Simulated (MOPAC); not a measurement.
# ZnNH3 (SMILES [NH2][ZnH]): PM6

What is the electrostatic solvation energy at fixed shape (COSMO, chloroform) of ZnNH3 at PM6? 

The results are computed with MOPAC 23.2.5.

4 further runs of the same task are left out: 4 set aside as unsound or not needed.

### 1 The system as given

ZnNH3 has 5 atoms, charge 0, and is taken as a singlet. As SMILES, `[NH2][ZnH]`. Geometry: relaxed at PBE0-D4/def2-TZVP.

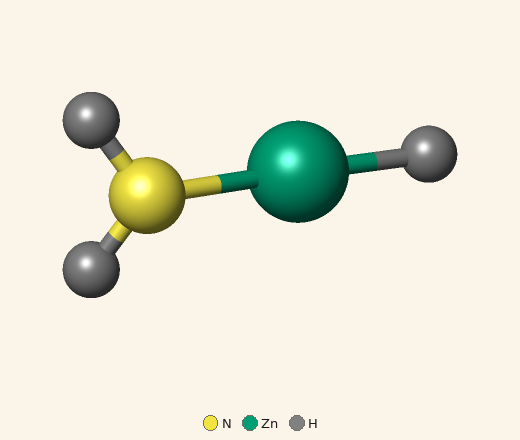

Viewed from a chosen angle; nitrogen yellow, zinc teal, hydrogen grey.

### 2 Energy and forces at PM6

The input, calc.mop:

```
PM6 1SCF BONDS GRADIENTS DISP AUX(PRECISION=6) THREADS=1
H3NZn, PM6

N     -0.144000 1    -0.833800 1    -0.065600 1
Zn     0.344900 1     0.915600 1    -0.097400 1
H     -1.046100 1    -1.111100 1    -0.422600 1
H      0.073200 1    -1.402700 1     0.739000 1
H      0.822000 1     2.358500 1    -0.194900 1
```

Launch:

```sh
$ mopac calc.mop
```

calc.out, cut to the lines that bear on the results:

```text
MOPAC v23.2.5
PM6 CALCULATION RESULTS
[...]
           Empirical Formula: H3 N Zn  =     5 atoms
      MOLECULAR POINT GROUP   :   Cs
[...]
     SCF FIELD WAS ACHIEVED
[...]
                              SUM =         29.51627 KCAL/MOL = FINAL HEAT OF FORMATION
          TOTAL ENERGY            =       -247.81654 EV
          ELECTRONIC ENERGY       =       -499.77085 EV
          CORE-CORE REPULSION     =        251.95431 EV
          COSMO AREA              =         69.19 SQUARE ANGSTROMS
          COSMO VOLUME            =         46.36 CUBIC ANGSTROMS
          GRADIENT NORM           =        150.27919          =       67.20689 PER ATOM
          IONIZATION POTENTIAL    =          8.763706 EV
          HOMO LUMO ENERGIES (EV) =         -8.764 -1.135
          NO. OF FILLED LEVELS    =          5
          MOLECULAR WEIGHT        =         82.4104         POINT GROUP:  Cs
[...]
                             CARTESIAN COORDINATES
   1    N       -0.144000000    -0.833800000    -0.065600000
   2   Zn        0.344900000     0.915600000    -0.097400000
   3    H       -1.046100000    -1.111100000    -0.422600000
   4    H        0.073200000    -1.402700000     0.739000000
   5    H        0.822000000     2.358500000    -0.194900000
           Empirical Formula: H3 N Zn  =     5 atoms
      MOLECULAR POINT GROUP   :   Cs
[...]
              NET ATOMIC CHARGES AND DIPOLE CONTRIBUTIONS
  ATOM NO.   TYPE          CHARGE      No. of ELECS.   s-Pop       p-Pop
    1          N          -0.587885        5.5879     1.50859     4.07930
    2         Zn          -0.072270        2.0723     1.29591     0.77636
    3          H           0.215836        0.7842     0.78416
    4          H           0.215832        0.7842     0.78417
    5          H           0.228486        0.7715     0.77151
 DIPOLE           X         Y         Z       TOTAL
 POINT-CHG.     0.180     2.019     0.333     2.054
 HYBRID        -0.683    -0.999     0.408     1.277
 SUM           -0.503     1.020     0.741     1.358
[...]
 * JOB ENDED NORMALLY *
[...]
```

Run time: 0.04 s. Hardware: 1 thread of Arm Neoverse N1, shared host.

### 3 Energy and forces at PM6 (COSMO chloroform)

The input, mol.xyz:

```xyz
5

N     -0.144000    -0.833800    -0.065600
Zn     0.344900     0.915600    -0.097400
H     -1.046100    -1.111100    -0.422600
H      0.073200    -1.402700     0.739000
H      0.822000     2.358500    -0.194900
```

The input, job.py:

```python
from ase.calculators.mopac import MOPAC
from ase.io import read

atoms = read("mol.xyz")
mopac = MOPAC(label="job", method="PM6", task="1SCF GRADIENTS EPS=4.71 PRECISE AUX(PRECISION=9) THREADS=1")
atoms.calc = mopac
energy = atoms.get_potential_energy()
print("E =", round(energy, 6), "eV")
print("forces (eV/A):")
for sym, f in zip(atoms.get_chemical_symbols(), atoms.get_forces()):
    print(f"{sym:2s} {f[0]:10.5f} {f[1]:10.5f} {f[2]:10.5f}")
print("heat of formation (kcal/mol): %.4f" % (mopac.get_final_heat_of_formation() / 0.0433641153))
```

Launch:

```sh
$ export ASE_MOPAC_COMMAND="mopac PREFIX.mop > /dev/null 2>&1"
$ python job.py
```

The log of the run:

```text
E = 1.134302 eV
forces (eV/A):
N     0.58122    2.00322   -0.06162
Zn   -1.52861   -4.83054    0.26546
H    -0.11077   -0.18831   -0.01145
H    -0.04144   -0.20830    0.05754
H     1.09961    3.22393   -0.24993
heat of formation (kcal/mol): 26.1576
```

The calculator wrote job.mop:

```
PM6 1SCF GRADIENTS EPS=4.71 PRECISE AUX(PRECISION=9) THREADS=1 DISP RELSCF=0.0001 
Title: ASE calculation

 N  -0.144 1 -0.8338 1 -0.0656 1
 Zn 0.3449 1 0.9156 1 -0.0974 1
 H  -1.0461 1 -1.1111 1 -0.4226 1
 H  0.0732 1 -1.4027 1 0.739 1
 H  0.822 1 2.3585 1 -0.1949 1
```

Run time: 0.98 s. Hardware: 1 thread of Arm Neoverse N1, shared host.

### 4 Summary of results

Level: PM6.

| quantity | value |
| --- | --- |
| gas phase: total energy | -9.10709 Eh |
| gas phase: dipole moment | 1.36 D |
| gas phase: HOMO energy | -8.76 eV |
| gas phase: LUMO energy | -1.14 eV |
| gas phase: HOMO–LUMO gap | 7.63 eV |
| gas phase: heat of formation at this unrelaxed shape | 29.5 kcal/mol |
| gas phase: largest force on an atom | 5.141 eV/Å |
| COSMO, chloroform: total energy | -9.11244 Eh |
| COSMO, chloroform: dipole moment | 1.58 D |
| COSMO, chloroform: HOMO energy | -9.05 eV |
| COSMO, chloroform: LUMO energy | -1.12 eV |
| COSMO, chloroform: HOMO–LUMO gap | 7.93 eV |
| COSMO, chloroform: heat of formation at this unrelaxed shape | 26.2 kcal/mol |
| COSMO, chloroform: largest force on an atom | 5.074 eV/Å |
| energy change from gas to solvent at fixed shape | -0.146 eV |

What this shows: The solvent model (COSMO, chloroform) lowers the energy by 0.15 eV (−14.1 kJ/mol) at the same shape. It holds the electrostatic part alone, without cavity or dispersion terms. The largest force (COSMO, chloroform) is 5.07 eV/Å: the shape isn't a stationary point for this species at this level. The largest force (gas phase) is 5.14 eV/Å: the shape isn't a stationary point for this species at this level.
